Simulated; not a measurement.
**LaTa3O: a trial structure relaxed**

Aim: relax a trial structure of LaTa3O and see where it ends.

Computed with an electronic-structure code (DFT PBE, scalar-relativistic, plane waves, PAW, unless a step's input says otherwise).

**1. Starting point**

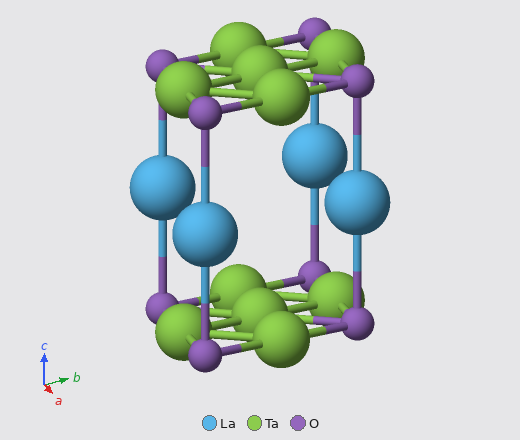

Start, viewed slightly off an axis; lanthanum blue, tantalum green, oxygen purple. Atoms on the faces are drawn again on the opposite ones.

Coordinates:

```
La Ta O
1.0
     4.72206    0.00000    0.00000
    -2.36103    4.08943    0.00000
     0.00000    0.00000    5.74526
La Ta O
1 3 1
Direct
  0.00000 0.00000 0.50000
  0.50000 0.00000 0.00000
  0.00000 0.50000 0.00000
  0.50000 0.50000 0.00000
  0.00000 0.00000 0.00000
```

The cell is invented: random cell by space group and Wyckoff sites (P6/mmm, No. 191). Lengths come from tabulated atomic sizes and are only a guess.

**2. Probe: one point on a coarse mesh**

Contents of input.yaml:

```yaml
crystal:
  lattice:
    - [4.72206325, 0.0, 0.0]
    - [-2.36103163, 4.08942673, 0.0]
    - [0.0, 0.0, 5.74525572]
  atoms:
    - { symbol: La, position: [0.0, 0.0, 0.5] }
    - { symbol: Ta, position: [0.5, 0.0, 0.0] }
    - { symbol: Ta, position: [0.0, 0.5, 0.0] }
    - { symbol: Ta, position: [0.5, 0.5, 0.0] }
    - { symbol: O, position: [0.0, 0.0, 0.0] }
basis:
  ecutwfc: 420
kpoints:
  mp_grid: { grid: [6, 6, 4] }
hamiltonian:
  xc: pbe
scf:
  occupations: { method: gaussian, width: 0.1 }
  lower_state_search: "off"
output:
  forces: true
  stress: true
  eigenvalues: true
```

Command:

```console
dft run input.yaml --threads 1 --pin off --max-ram 2560MiB --backend cpu --events-out ev --progress --plain --runs-dir out
```

What it wrote, cut to the lines that bear on the results:

```text
Warning: RAYON_NUM_THREADS=1 ignored (pool sized by the plan → 1); use --threads N
[...]
Pseudopotentials: kind: paw
Pseudopotential: La, paw, valence charge 11, recommended cutoff 420 eV (normal), La.paw
Pseudopotential: Ta, paw, valence charge 13, recommended cutoff 420 eV (normal), Ta.paw
Pseudopotential: O, paw, valence charge 6, recommended cutoff 420 eV (normal), O.paw
Functional definition: PBE
[...]
Crystal: 5 atoms, lattice volume = 110.944 Å³
Basis set: ecut = 420 eV, 2173 PW (Γ), exchange–correlation on 64×64×80 points (8 copies of the dense FFT grid, shifted against one another)
Bands: 34, of which v1, the nominal top of the filled ones, is band 28 counted from 1 (27 counted from 0)
Symmetry: 24 space group operations
[...]
SCF converged after 8 iterations
Free energy (F): -36606.893732 eV
[...]
E sigma→0 (E₀):  -36606.882911 eV
Entropy (-TS):   -0.021642 eV (-4.328 meV/atom)
Fermi energy:    13.278109 eV
[...]
--- Forces (eV/Å), atoms counted from 1 ---
  atom   1  La     0.00000000    -0.00000000     0.00000000
  atom   2  Ta    -0.00000000    -0.00000000     0.00000000
  atom   3  Ta     0.00000000     0.00000000     0.00000000
  atom   4  Ta    -0.00000000    -0.00000000     0.00000000
  atom   5  O      0.00000000     0.00000000     0.00000000
[...]
--- Stress (GPa, compression-positive) ---
       34.129380      -0.000000       0.000000
       -0.000000      34.129380       0.000000
        0.000000       0.000000      -8.785136
  P = ⅓ Tr σ = 19.8245 GPa (198.245 kbar)
--- Band table (eV; the first three rows and the last of 21) ---
[...]
```

Run time: 5.8 s. Hardware: 1 thread of Arm Neoverse V2, shared host; peak memory 0.39 GiB.

Read-out: pressure 19.8 GPa, largest force 0.00 eV/Å, gap on this mesh none (metal). A guess like this is first relaxed loosely on the coarse mesh.

**3. Spin check on a coarse mesh**

input.yaml: that of step 2 with these lines changed.

```diff
@@ -7,5 +7,5 @@
     - { symbol: La, position: [0.0, 0.0, 0.5] }
-    - { symbol: Ta, position: [0.5, 0.0, 0.0] }
-    - { symbol: Ta, position: [0.0, 0.5, 0.0] }
-    - { symbol: Ta, position: [0.5, 0.5, 0.0] }
+    - { symbol: Ta, position: [0.5, 0.0, 0.0], spin: 1.0 }
+    - { symbol: Ta, position: [0.0, 0.5, 0.0], spin: 1.0 }
+    - { symbol: Ta, position: [0.5, 0.5, 0.0], spin: 1.0 }
     - { symbol: O, position: [0.0, 0.0, 0.0] }
@@ -24 +24,4 @@
   eigenvalues: true
+  populations: true
+magnetization:
+  spin_polarized: true
```

Command:

```console
dft run input.yaml --threads 1 --pin off --max-ram 2560MiB --backend cpu --events-out ev --progress --plain --runs-dir out
```

What it wrote, cut to the lines that bear on the results:

```text
[...]
SCF converged after 15 iterations
Magnetization: 0.0000 μB (28.0000 up, 28.0000 down)
Absolute magnetization: 0.0000 μB (∫|ρ↑−ρ↓|, with the PAW one-centre terms)
Spin contamination: 0.0000 ħ² per cell (⟨S²⟩ above its minimum at these occupations)
[...]
       -0.000000      34.129571       0.000000
        0.000000       0.000000      -8.784927
  P = ⅓ Tr σ = 19.8247 GPa (198.247 kbar)
--- Band table (eV; the first three rows and the last of 42) ---
[...]
--- Löwdin populations: 5 sites ---
  site symbol       q [e]    m [muB]
     0     La     10.7252    -0.0000
     1     Ta     12.8317     0.0000
     2     Ta     12.8317     0.0000
     3     Ta     12.8317     0.0000
     4      O      6.5427     0.0000
  spilling = 0.004231 (of n_electrons = 56.000000)
```

It took 21 s on 1 thread of Arm Neoverse V2, shared host; peak memory 0.45 GiB.

By site:

```csv
atom,Löwdin electrons
La1,10.73
Ta2,12.83
Ta3,12.83
Ta4,12.83
O5,6.54
```

The Löwdin counts miss 0.24 of the 56 electrons, which the atomic orbitals do not span, so they are no charges.

The same cell is solved with trial moments on Ta. The largest site moment that stays is 0.00 μB and the cell's total 0.00 μB. The workflow keeps spin only above 0.25 μB on a site, so the next run goes without spin.

(Continued in part 2 of 3.)
